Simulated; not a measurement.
F2O2S

Input

```
crystal:
  periodic: [false, false, false]
  atoms:
    - {symbol: F, position_ang: [-0.823516, 0.563766, 0.687036]}
    - {symbol: F, position_ang: [1.800024, 0.798739, -0.429962]}
    - {symbol: O, position_ang: [-0.641408, 0.371091, -1.763245]}
    - {symbol: O, position_ang: [1.225935, -0.492248, -0.202658]}
    - {symbol: S, position_ang: [-0.436906, -0.418308, -0.563460]}
basis:
  gaussian: {orbitals: def2-TZVPD}
output: {forces: true, orbitals: {seedname: orbitals}}
hamiltonian: {xc: {name: PBE0}}
```

Command:

```sh
dft run input.yaml --threads 1 --pin off --max-ram 2610MiB --events-out events.jsonl --progress --plain --runs-dir runs
```

Geometry: r2SCAN-D4/def2-SVP.

The calculation used isolated molecule in a Gaussian basis; Kohn-Sham density functional theory, functional PBE0.

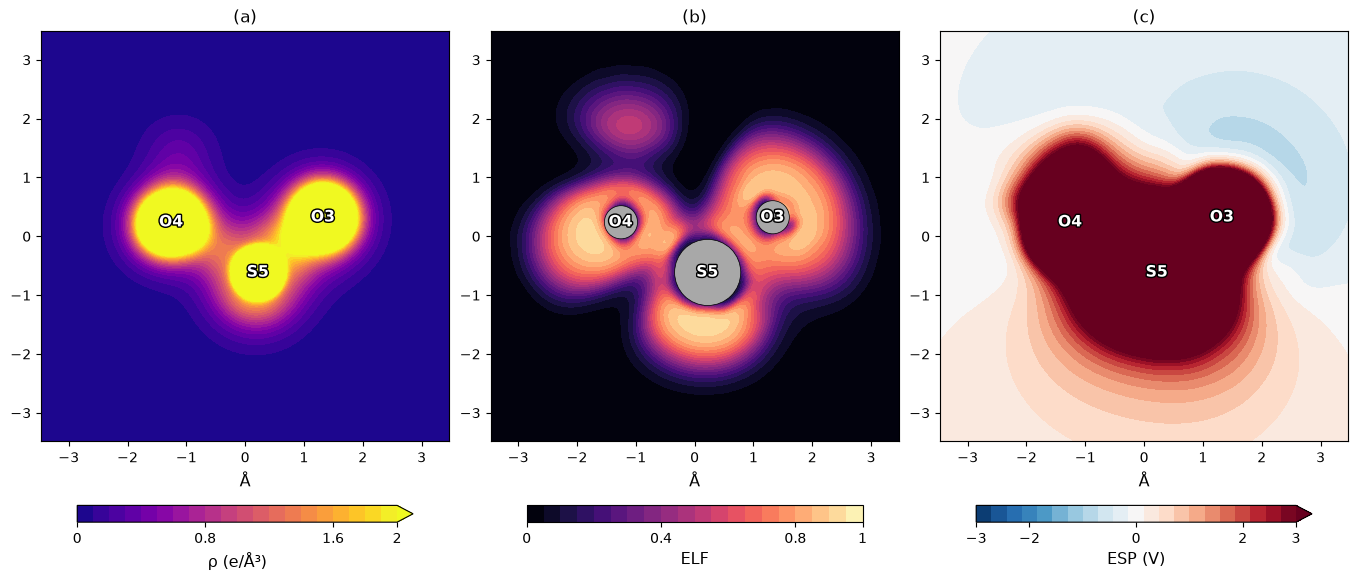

Figure 1. (a) electron density; (b) electron localisation function; (c) electrostatic potential on the plane of atoms O3, S5 and O4. Grey discs cover the atomic cores in the ELF map.

Q: What does the map show?

A: Atoms in the plane: O and S. S–O (1.45 Å): ρ at the midpoint is about 2.3 e/Å³; the ELF peaks at about 0.80 between the atoms: a polar covalent bond. The ELF also peaks beside S5, O4 and O3, away from the bonds: lone-pair regions. In this plane, outside the dense part of the molecule, the potential is most negative (−0.8 V) near O3.

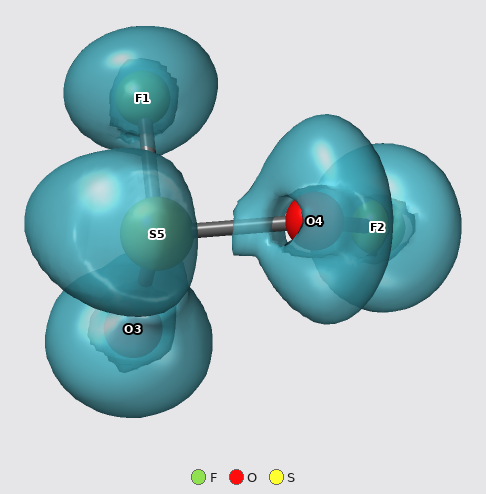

Figure 2. Isosurface of the ELF at 0.75 (cyan), seen across its widest extent. Core shells and regions of very low density are left out.

Q: Where are the electrons localised?

A: The ELF exceeds this value in two regions on O in which the atom's valence shell and bonds are merged, one lobe on S, pointing away from the bonds (lone pairs) and two regions wrapped around F (its lone pairs, merged into a ring or cap). Profiles from the grid: O–F (1.43 Å): the ELF peaks at about 0.70 between the atoms.

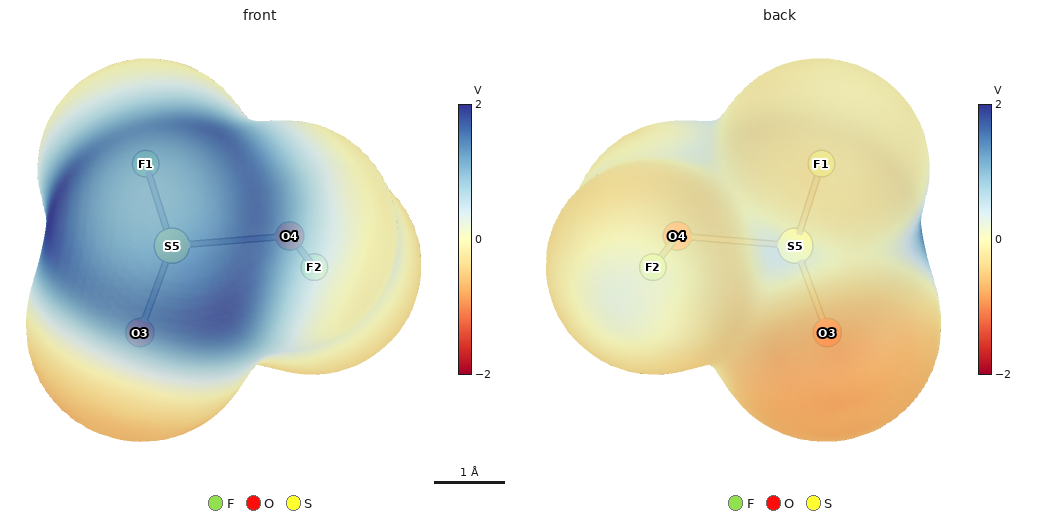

Figure 3. The molecular electrostatic potential painted on the density surface at 0.002 e/bohr³, seen from the front and from behind; the colour scale runs from red (negative) to blue (positive).

Q: Describe the electrostatic potential map.

A: The most negative region (about −0.8 V) lies over O3, the most positive (about +1.9 V) over S5.

Q: What dipole moment does the calculation give?

A: Its dipole moment is 1.90 D.

Timing: the run behind this (5 atoms in its input) needed 24 s on one thread of AMD EPYC (Zen 3). The host was shared, and the program was a development build.
